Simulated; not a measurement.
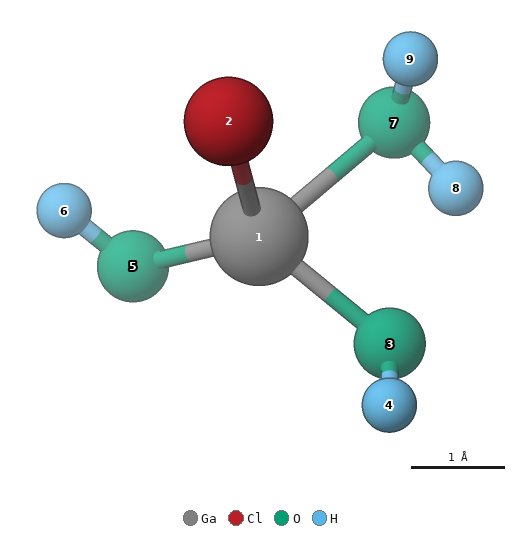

**Figure 1.** The input geometry (ball-and-stick view, seen at a tilt; atoms are numbered from 1 in the order of the input). Sticks mark near contacts.

# GaH$_{4}$ClO$_{3}$: molecular dynamics (part 1 of 5)

The run: molecular dynamics of GaH$_{4}$ClO$_{3}$. Method and program: RKS PBE/def2-SVP.

It belongs to a series of runs on one base structure; here: dynamics from the highest image of the converged band. Figures and captions count atoms from 1; the log counts them from 0 in places.

Input
```yaml
crystal:
  periodic: [false, false, false]
  atoms:
    - { symbol: Ga, position_ang: [-0.159059, -0.075205, 0.196882] }
    - { symbol: Cl, position_ang: [-0.266567, -1.037563, 2.169296] }
    - { symbol: O, position_ang: [1.49516, 0.30105, -0.484863] }
    - { symbol: H, position_ang: [2.088274, -0.45939, -0.60376] }
    - { symbol: O, position_ang: [-1.546328, -0.218764, -0.939395] }
    - { symbol: H, position_ang: [-2.33912, -0.550093, -0.478302] }
    - { symbol: O, position_ang: [0.047276, 1.920102, 0.888217] }
    - { symbol: H, position_ang: [0.976988, 1.909719, 0.537167] }
    - { symbol: H, position_ang: [0.146476, 1.817244, 1.85856] }
basis:
  gaussian: { orbitals: def2-SVP }
hamiltonian:
  xc: pbe
md:
  timestep: 0.5
  n_steps: 200
  ensemble: nve
  temperature: 100.0
  initial_velocities: maxwell_boltzmann
  seed: 7486
```

Launch command:
```bash
dft run input.yaml --threads 2 --pin off --max-ram 3072MiB --backend cpu --events-out ev --progress --plain --runs-dir out
```

Log
```
Engine: dft, x86_64-unknown-linux-gnu
Functional definition: PBE
  parameter kappa = 0.804
  parameter beta = 0.06672455060314922
  exchange = pbe_x(kappa = kappa, mu = beta*pi^2/3)
  correlation = pbe_c(beta = beta)
1211 factors; their error is unknown
mean field evaluation 1: about -71060.2295 eV, gradient 9.6e1 eV
mean field evaluation 2: about -70964.5872 eV, gradient 2.3e2 eV
mean field evaluation 4: about -71074.8411 eV, gradient 2.2e1 eV
mean field evaluation 8: about -71075.6735 eV, gradient 2.6e-1 eV
mean field evaluation 16: about -71075.6233 eV, gradient 2.2e-4 eV
mean field -71075.62330592 eV, -2611.9809797048 hartree, gradient 3.7e-5 eV, S^2 0.000000; 0 other end points of the search recorded, 0 dependent functions left out
the calculation of the forces begins
reference -71075.62334494 eV, -2611.9809811386 hartree; 38, 38 occupied and 74, 74 virtual orbitals, 1211 factors
md step     0: t =     0.00 fs  T =   100.0 K  F+E_penalty+E_count = -71075.62330592 eV  E_kin = 0.090482 eV  conserved = -71075.53282392 eV  (27 SCF iters)
these checks for a lower state are left out or cut short: starts, cluster_reference, orbital_swaps, neighbouring_geometries, increment
1211 factors; their error is unknown
mean field -71075.62211921 eV, -2611.9809360940 hartree, gradient 7.0e-5 eV, S^2 0.000000; 0 other end points of the search recorded, 0 dependent functions left out
the calculation of the forces begins
reference -71075.62215825 eV, -2611.9809375286 hartree; 38, 38 occupied and 74, 74 virtual orbitals, 1211 factors
md step     1: t =     0.50 fs  T =    98.7 K  F+E_penalty+E_count = -71075.62211921 eV  E_kin = 0.089315 eV  conserved = -71075.53280377 eV  (27 SCF iters)
[... from here on the SCF iterations and repeated set-up lines of each step are left out, up to the last step ...]
md step     2: t =     1.00 fs  T =    95.5 K  F+E_penalty+E_count = -71075.61912102 eV  E_kin = 0.086375 eV  conserved = -71075.53274575 eV  (27 SCF iters)
md step     3: t =     1.50 fs  T =    91.2 K  F+E_penalty+E_count = -71075.61523392 eV  E_kin = 0.082558 eV  conserved = -71075.53267621 eV  (27 SCF iters)
md step     4: t =     2.00 fs  T =    87.2 K  F+E_penalty+E_count = -71075.61156003 eV  E_kin = 0.078936 eV  conserved = -71075.53262366 eV  (27 SCF iters)
md step     5: t =     2.50 fs  T =    84.4 K  F+E_penalty+E_count = -71075.60893229 eV  E_kin = 0.076324 eV  conserved = -71075.53260782 eV  (28 SCF iters)
md step     6: t =     3.00 fs  T =    82.9 K  F+E_penalty+E_count = -71075.60760148 eV  E_kin = 0.074968 eV  conserved = -71075.53263321 eV  (27 SCF iters)
md step     7: t =     3.50 fs  T =    82.3 K  F+E_penalty+E_count = -71075.60716571 eV  E_kin = 0.074478 eV  conserved = -71075.53268759 eV  (27 SCF iters)
md step     8: t =     4.00 fs  T =    81.8 K  F+E_penalty+E_count = -71075.60676405 eV  E_kin = 0.074018 eV  conserved = -71075.53274631 eV  (27 SCF iters)
md step     9: t =     4.50 fs  T =    80.3 K  F+E_penalty+E_count = -71075.60546600 eV  E_kin = 0.072685 eV  conserved = -71075.53278120 eV  (27 SCF iters)
md step    10: t =     5.00 fs  T =    77.3 K  F+E_penalty+E_count = -71075.60271260 eV  E_kin = 0.069940 eV  conserved = -71075.53277262 eV  (27 SCF iters)
md step    11: t =     5.50 fs  T =    72.8 K  F+E_penalty+E_count = -71075.59862040 eV  E_kin = 0.065900 eV  conserved = -71075.53271998 eV  (27 SCF iters)
md step    12: t =     6.00 fs  T =    67.8 K  F+E_penalty+E_count = -71075.59398444 eV  E_kin = 0.061338 eV  conserved = -71075.53264601 eV  (27 SCF iters)
md step    13: t =     6.50 fs  T =    63.4 K  F+E_penalty+E_count = -71075.58993057 eV  E_kin = 0.057344 eV  conserved = -71075.53258650 eV  (27 SCF iters)
md step    14: t =     7.00 fs  T =    60.6 K  F+E_penalty+E_count = -71075.58736512 eV  E_kin = 0.054793 eV  conserved = -71075.53257193 eV  (28 SCF iters)
md step    15: t =     7.50 fs  T =    59.6 K  F+E_penalty+E_count = -71075.58651202 eV  E_kin = 0.053903 eV  conserved = -71075.53260899 eV  (27 SCF iters)
md step    16: t =     8.00 fs  T =    59.8 K  F+E_penalty+E_count = -71075.58680975 eV  E_kin = 0.054133 eV  conserved = -71075.53267698 eV  (28 SCF iters)
md step    17: t =     8.50 fs  T =    60.2 K  F+E_penalty+E_count = -71075.58722275 eV  E_kin = 0.054482 eV  conserved = -71075.53274109 eV  (27 SCF iters)
md step    18: t =     9.00 fs  T =    59.7 K  F+E_penalty+E_count = -71075.58677096 eV  E_kin = 0.053999 eV  conserved = -71075.53277217 eV  (28 SCF iters)
md step    19: t =     9.50 fs  T =    57.7 K  F+E_penalty+E_count = -71075.58498040 eV  E_kin = 0.052220 eV  conserved = -71075.53275999 eV  (28 SCF iters)
md step    20: t =    10.00 fs  T =    54.5 K  F+E_penalty+E_count = -71075.58205001 eV  E_kin = 0.049336 eV  conserved = -71075.53271372 eV  (28 SCF iters)
md step    21: t =    10.50 fs  T =    50.9 K  F+E_penalty+E_count = -71075.57871062 eV  E_kin = 0.046055 eV  conserved = -71075.53265540 eV  (28 SCF iters)
md step    22: t =    11.00 fs  T =    47.8 K  F+E_penalty+E_count = -71075.57588206 eV  E_kin = 0.043272 eV  conserved = -71075.53260960 eV  (28 SCF iters)
md step    23: t =    11.50 fs  T =    46.1 K  F+E_penalty+E_count = -71075.57428601 eV  E_kin = 0.041691 eV  conserved = -71075.53259467 eV  (28 SCF iters)
md step    24: t =    12.00 fs  T =    45.9 K  F+E_penalty+E_count = -71075.57415609 eV  E_kin = 0.041539 eV  conserved = -71075.53261663 eV  (27 SCF iters)
md step    25: t =    12.50 fs  T =    46.9 K  F+E_penalty+E_count = -71075.57514391 eV  E_kin = 0.042477 eV  conserved = -71075.53266670 eV  (27 SCF iters)
md step    26: t =    13.00 fs  T =    48.3 K  F+E_penalty+E_count = -71075.57646111 eV  E_kin = 0.043738 eV  conserved = -71075.53272324 eV  (27 SCF iters)
md step    27: t =    13.50 fs  T =    49.1 K  F+E_penalty+E_count = -71075.57722112 eV  E_kin = 0.044462 eV  conserved = -71075.53275945 eV  (27 SCF iters)
md step    28: t =    14.00 fs  T =    48.7 K  F+E_penalty+E_count = -71075.57685703 eV  E_kin = 0.044102 eV  conserved = -71075.53275526 eV  (28 SCF iters)
md step    29: t =    14.50 fs  T =    47.2 K  F+E_penalty+E_count = -71075.57542791 eV  E_kin = 0.042719 eV  conserved = -71075.53270921 eV  (29 SCF iters)
md step    30: t =    15.00 fs  T =    45.3 K  F+E_penalty+E_count = -71075.57363533 eV  E_kin = 0.040993 eV  conserved = -71075.53264234 eV  (28 SCF iters)
md step    31: t =    15.50 fs  T =    44.1 K  F+E_penalty+E_count = -71075.57249561 eV  E_kin = 0.039906 eV  conserved = -71075.53258961 eV  (29 SCF iters)
md step    32: t =    16.00 fs  T =    44.5 K  F+E_penalty+E_count = -71075.57281121 eV  E_kin = 0.040232 eV  conserved = -71075.53257936 eV  (27 SCF iters)
md step    33: t =    16.50 fs  T =    46.6 K  F+E_penalty+E_count = -71075.57474034 eV  E_kin = 0.042124 eV  conserved = -71075.53261640 eV  (27 SCF iters)
md step    34: t =    17.00 fs  T =    49.8 K  F+E_penalty+E_count = -71075.57772169 eV  E_kin = 0.045042 eV  conserved = -71075.53267992 eV  (28 SCF iters)
md step    35: t =    17.50 fs  T =    53.1 K  F+E_penalty+E_count = -71075.58078719 eV  E_kin = 0.048050 eV  conserved = -71075.53273758 eV  (28 SCF iters)
md step    36: t =    18.00 fs  T =    55.6 K  F+E_penalty+E_count = -71075.58305371 eV  E_kin = 0.050289 eV  conserved = -71075.53276446 eV  (27 SCF iters)
md step    37: t =    18.50 fs  T =    56.8 K  F+E_penalty+E_count = -71075.58410914 eV  E_kin = 0.051355 eV  conserved = -71075.53275392 eV  (27 SCF iters)
md step    38: t =    19.00 fs  T =    56.8 K  F+E_penalty+E_count = -71075.58412242 eV  E_kin = 0.051406 eV  conserved = -71075.53271681 eV  (27 SCF iters)
md step    39: t =    19.50 fs  T =    56.4 K  F+E_penalty+E_count = -71075.58368178 eV  E_kin = 0.051009 eV  conserved = -71075.53267271 eV  (28 SCF iters)
md step    40: t =    20.00 fs  T =    56.2 K  F+E_penalty+E_count = -71075.58348438 eV  E_kin = 0.050842 eV  conserved = -71075.53264192 eV  (29 SCF iters)
md step    41: t =    20.50 fs  T =    56.8 K  F+E_penalty+E_count = -71075.58401600 eV  E_kin = 0.051378 eV  conserved = -71075.53263803 eV  (28 SCF iters)
md step    42: t =    21.00 fs  T =    58.2 K  F+E_penalty+E_count = -71075.58533404 eV  E_kin = 0.052670 eV  conserved = -71075.53266428 eV  (27 SCF iters)
md step    43: t =    21.50 fs  T =    60.0 K  F+E_penalty+E_count = -71075.58701960 eV  E_kin = 0.054308 eV  conserved = -71075.53271165 eV  (27 SCF iters)
md step    44: t =    22.00 fs  T =    61.4 K  F+E_penalty+E_count = -71075.58832408 eV  E_kin = 0.055563 eV  conserved = -71075.53276067 eV  (27 SCF iters)
md step    45: t =    22.50 fs  T =    61.5 K  F+E_penalty+E_count = -71075.58847891 eV  E_kin = 0.055691 eV  conserved = -71075.53278784 eV  (27 SCF iters)
md step    46: t =    23.00 fs  T =    60.0 K  F+E_penalty+E_count = -71075.58706205 eV  E_kin = 0.054286 eV  conserved = -71075.53277648 eV  (27 SCF iters)
md step    47: t =    23.50 fs  T =    56.9 K  F+E_penalty+E_count = -71075.58424951 eV  E_kin = 0.051522 eV  conserved = -71075.53272791 eV  (27 SCF iters)
md step    48: t =    24.00 fs  T =    53.2 K  F+E_penalty+E_count = -71075.58078641 eV  E_kin = 0.048122 eV  conserved = -71075.53266479 eV  (27 SCF iters)
md step    49: t =    24.50 fs  T =    49.8 K  F+E_penalty+E_count = -71075.57763909 eV  E_kin = 0.045019 eV  conserved = -71075.53261974 eV  (27 SCF iters)
md step    50: t =    25.00 fs  T =    47.4 K  F+E_penalty+E_count = -71075.57549855 eV  E_kin = 0.042883 eV  conserved = -71075.53261555 eV  (27 SCF iters)
md step    51: t =    25.50 fs  T =    46.2 K  F+E_penalty+E_count = -71075.57443450 eV  E_kin = 0.041784 eV  conserved = -71075.53265016 eV  (28 SCF iters)
md step    52: t =    26.00 fs  T =    45.6 K  F+E_penalty+E_count = -71075.57392164 eV  E_kin = 0.041222 eV  conserved = -71075.53269967 eV  (27 SCF iters)
md step    53: t =    26.50 fs  T =    44.7 K  F+E_penalty+E_count = -71075.57320343 eV  E_kin = 0.040469 eV  conserved = -71075.53273408 eV  (28 SCF iters)
md step    54: t =    27.00 fs  T =    43.1 K  F+E_penalty+E_count = -71075.57174635 eV  E_kin = 0.039010 eV  conserved = -71075.53273595 eV  (28 SCF iters)
md step    55: t =    27.50 fs  T =    40.7 K  F+E_penalty+E_count = -71075.56951244 eV  E_kin = 0.036805 eV  conserved = -71075.53270728 eV  (28 SCF iters)
md step    56: t =    28.00 fs  T =    37.9 K  F+E_penalty+E_count = -71075.56693900 eV  E_kin = 0.034274 eV  conserved = -71075.53266451 eV  (27 SCF iters)
md step    57: t =    28.50 fs  T =    35.4 K  F+E_penalty+E_count = -71075.56469113 eV  E_kin = 0.032063 eV  conserved = -71075.53262782 eV  (29 SCF iters)
md step    58: t =    29.00 fs  T =    34.0 K  F+E_penalty+E_count = -71075.56334271 eV  E_kin = 0.030730 eV  conserved = -71075.53261318 eV  (29 SCF iters)
md step    59: t =    29.50 fs  T =    33.7 K  F+E_penalty+E_count = -71075.56312402 eV  E_kin = 0.030497 eV  conserved = -71075.53262687 eV  (28 SCF iters)
md step    60: t =    30.00 fs  T =    34.4 K  F+E_penalty+E_count = -71075.56382143 eV  E_kin = 0.031157 eV  conserved = -71075.53266429 eV  (29 SCF iters)
md step    61: t =    30.50 fs  T =    35.5 K  F+E_penalty+E_count = -71075.56485164 eV  E_kin = 0.032141 eV  conserved = -71075.53271111 eV  (28 SCF iters)
md step    62: t =    31.00 fs  T =    36.2 K  F+E_penalty+E_count = -71075.56548904 eV  E_kin = 0.032741 eV  conserved = -71075.53274767 eV  (27 SCF iters)
md step    63: t =    31.50 fs  T =    35.8 K  F+E_penalty+E_count = -71075.56517676 eV  E_kin = 0.032421 eV  conserved = -71075.53275589 eV  (28 SCF iters)
md step    64: t =    32.00 fs  T =    34.3 K  F+E_penalty+E_count = -71075.56380428 eV  E_kin = 0.031075 eV  conserved = -71075.53272887 eV  (28 SCF iters)
md step    65: t =    32.50 fs  T =    32.2 K  F+E_penalty+E_count = -71075.56180500 eV  E_kin = 0.029127 eV  conserved = -71075.53267784 eV  (28 SCF iters)
md step    66: t =    33.00 fs  T =    30.2 K  F+E_penalty+E_count = -71075.55997440 eV  E_kin = 0.027345 eV  conserved = -71075.53262958 eV  (28 SCF iters)
md step    67: t =    33.50 fs  T =    29.2 K  F+E_penalty+E_count = -71075.55905728 eV  E_kin = 0.026446 eV  conserved = -71075.53261163 eV  (28 SCF iters)
md step    68: t =    34.00 fs  T =    29.5 K  F+E_penalty+E_count = -71075.55932896 eV  E_kin = 0.026695 eV  conserved = -71075.53263438 eV  (28 SCF iters)
md step    69: t =    34.50 fs  T =    30.7 K  F+E_penalty+E_count = -71075.56044090 eV  E_kin = 0.027758 eV  conserved = -71075.53268311 eV  (28 SCF iters)
md step    70: t =    35.00 fs  T =    32.0 K  F+E_penalty+E_count = -71075.56164318 eV  E_kin = 0.028915 eV  conserved = -71075.53272803 eV  (28 SCF iters)
md step    71: t =    35.50 fs  T =    32.6 K  F+E_penalty+E_count = -71075.56223649 eV  E_kin = 0.029493 eV  conserved = -71075.53274379 eV  (28 SCF iters)
md step    72: t =    36.00 fs  T =    32.3 K  F+E_penalty+E_count = -71075.56196508 eV  E_kin = 0.029242 eV  conserved = -71075.53272298 eV  (28 SCF iters)
md step    73: t =    36.50 fs  T =    31.5 K  F+E_penalty+E_count = -71075.56113723 eV  E_kin = 0.028460 eV  conserved = -71075.53267761 eV  (29 SCF iters)
md step    74: t =    37.00 fs  T =    30.7 K  F+E_penalty+E_count = -71075.56044817 eV  E_kin = 0.027818 eV  conserved = -71075.53262996 eV  (29 SCF iters)
md step    75: t =    37.50 fs  T =    31.0 K  F+E_penalty+E_count = -71075.56063720 eV  E_kin = 0.028036 eV  conserved = -71075.53260142 eV  (29 SCF iters)
md step    76: t =    38.00 fs  T =    32.7 K  F+E_penalty+E_count = -71075.56215286 eV  E_kin = 0.029549 eV  conserved = -71075.53260378 eV  (29 SCF iters)
md step    77: t =    38.50 fs  T =    35.7 K  F+E_penalty+E_count = -71075.56496014 eV  E_kin = 0.032323 eV  conserved = -71075.53263676 eV  (29 SCF iters)
md step    78: t =    39.00 fs  T =    39.6 K  F+E_penalty+E_count = -71075.56854428 eV  E_kin = 0.035856 eV  conserved = -71075.53268811 eV  (28 SCF iters)
md step    79: t =    39.50 fs  T =    43.5 K  F+E_penalty+E_count = -71075.57210280 eV  E_kin = 0.039365 eV  conserved = -71075.53273808 eV  (28 SCF iters)
md step    80: t =    40.00 fs  T =    46.5 K  F+E_penalty+E_count = -71075.57485822 eV  E_kin = 0.042092 eV  conserved = -71075.53276591 eV  (28 SCF iters)
md step    81: t =    40.50 fs  T =    48.2 K  F+E_penalty+E_count = -71075.57638214 eV  E_kin = 0.043623 eV  conserved = -71075.53275864 eV  (29 SCF iters)
md step    82: t =    41.00 fs  T =    48.7 K  F+E_penalty+E_count = -71075.57679255 eV  E_kin = 0.044074 eV  conserved = -71075.53271894 eV  (28 SCF iters)
md step    83: t =    41.50 fs  T =    48.7 K  F+E_penalty+E_count = -71075.57670488 eV  E_kin = 0.044038 eV  conserved = -71075.53266709 eV  (28 SCF iters)
md step    84: t =    42.00 fs  T =    48.9 K  F+E_penalty+E_count = -71075.57691343 eV  E_kin = 0.044281 eV  conserved = -71075.53263293 eV  (27 SCF iters)
md step    85: t =    42.50 fs  T =    50.1 K  F+E_penalty+E_count = -71075.57793768 eV  E_kin = 0.045299 eV  conserved = -71075.53263822 eV  (27 SCF iters)
md step    86: t =    43.00 fs  T =    52.0 K  F+E_penalty+E_count = -71075.57969357 eV  E_kin = 0.047011 eV  conserved = -71075.53268210 eV  (26 SCF iters)
md step    87: t =    43.50 fs  T =    53.9 K  F+E_penalty+E_count = -71075.58150781 eV  E_kin = 0.048767 eV  conserved = -71075.53274059 eV  (26 SCF iters)
md step    88: t =    44.00 fs  T =    54.9 K  F+E_penalty+E_count = -71075.58248168 eV  E_kin = 0.049700 eV  conserved = -71075.53278139 eV  (26 SCF iters)
md step    89: t =    44.50 fs  T =    54.4 K  F+E_penalty+E_count = -71075.58198279 eV  E_kin = 0.049200 eV  conserved = -71075.53278292 eV  (26 SCF iters)
md step    90: t =    45.00 fs  T =    52.2 K  F+E_penalty+E_count = -71075.57997879 eV  E_kin = 0.047234 eV  conserved = -71075.53274509 eV  (27 SCF iters)
md step    91: t =    45.50 fs  T =    49.0 K  F+E_penalty+E_count = -71075.57705142 eV  E_kin = 0.044366 eV  conserved = -71075.53268540 eV  (27 SCF iters)
md step    92: t =    46.00 fs  T =    45.9 K  F+E_penalty+E_count = -71075.57412795 eV  E_kin = 0.041499 eV  conserved = -71075.53262931 eV  (27 SCF iters)
md step    93: t =    46.50 fs  T =    43.6 K  F+E_penalty+E_count = -71075.57208529 eV  E_kin = 0.039487 eV  conserved = -71075.53259868 eV  (26 SCF iters)
md step    94: t =    47.00 fs  T =    42.9 K  F+E_penalty+E_count = -71075.57140452 eV  E_kin = 0.038800 eV  conserved = -71075.53260427 eV  (28 SCF iters)
md step    95: t =    47.50 fs  T =    43.5 K  F+E_penalty+E_count = -71075.57199955 eV  E_kin = 0.039357 eV  conserved = -71075.53264287 eV  (27 SCF iters)
md step    96: t =    48.00 fs  T =    44.8 K  F+E_penalty+E_count = -71075.57326854 eV  E_kin = 0.040570 eV  conserved = -71075.53269806 eV  (28 SCF iters)
md step    97: t =    48.50 fs  T =    46.0 K  F+E_penalty+E_count = -71075.57434945 eV  E_kin = 0.041603 eV  conserved = -71075.53274650 eV  (27 SCF iters)
md step    98: t =    49.00 fs  T =    46.1 K  F+E_penalty+E_count = -71075.57449204 eV  E_kin = 0.041727 eV  conserved = -71075.53276531 eV  (27 SCF iters)
md step    99: t =    49.50 fs  T =    44.9 K  F+E_penalty+E_count = -71075.57341296 eV  E_kin = 0.040670 eV  conserved = -71075.53274277 eV  (27 SCF iters)
md step   100: t =    50.00 fs  T =    42.9 K  F+E_penalty+E_count = -71075.57147063 eV  E_kin = 0.038784 eV  conserved = -71075.53268661 eV  (28 SCF iters)
md step   101: t =    50.50 fs  T =    40.8 K  F+E_penalty+E_count = -71075.56953815 eV  E_kin = 0.036914 eV  conserved = -71075.53262366 eV  (27 SCF iters)
md step   102: t =    51.00 fs  T =    39.8 K  F+E_penalty+E_count = -71075.56858446 eV  E_kin = 0.035996 eV  conserved = -71075.53258812 eV  (26 SCF iters)
md step   103: t =    51.50 fs  T =    40.4 K  F+E_penalty+E_count = -71075.56915187 eV  E_kin = 0.036550 eV  conserved = -71075.53260178 eV  (29 SCF iters)
md step   104: t =    52.00 fs  T =    42.4 K  F+E_penalty+E_count = -71075.57102700 eV  E_kin = 0.038367 eV  conserved = -71075.53265969 eV  (27 SCF iters)
md step   105: t =    52.50 fs  T =    44.9 K  F+E_penalty+E_count = -71075.57331760 eV  E_kin = 0.040585 eV  conserved = -71075.53273241 eV  (26 SCF iters)
md step   106: t =    53.00 fs  T =    46.5 K  F+E_penalty+E_count = -71075.57490089 eV  E_kin = 0.042117 eV  conserved = -71075.53278367 eV  (27 SCF iters)
md step   107: t =    53.50 fs  T =    46.6 K  F+E_penalty+E_count = -71075.57497967 eV  E_kin = 0.042189 eV  conserved = -71075.53279021 eV  (27 SCF iters)
md step   108: t =    54.00 fs  T =    45.0 K  F+E_penalty+E_count = -71075.57344439 eV  E_kin = 0.040692 eV  conserved = -71075.53275210 eV  (27 SCF iters)
md step   109: t =    54.50 fs  T =    42.2 K  F+E_penalty+E_count = -71075.57088451 eV  E_kin = 0.038196 eV  conserved = -71075.53268817 eV  (28 SCF iters)
md step   110: t =    55.00 fs  T =    39.4 K  F+E_penalty+E_count = -71075.56829817 eV  E_kin = 0.035672 eV  conserved = -71075.53262587 eV  (27 SCF iters)
md step   111: t =    55.50 fs  T =    37.7 K  F+E_penalty+E_count = -71075.56666363 eV  E_kin = 0.034074 eV  conserved = -71075.53258934 eV  (28 SCF iters)
md step   112: t =    56.00 fs  T =    37.5 K  F+E_penalty+E_count = -71075.56655671 eV  E_kin = 0.033965 eV  conserved = -71075.53259145 eV  (28 SCF iters)
```

Timing: the PBE/def2-SVP dynamics run behind this (9 atoms in its input) needed 3.3 min of wall time on 2 threads of Intel Xeon Platinum 8559C (Emerald Rapids), with a peak memory of 0.17 GiB. The host was shared, and the program was a development build.
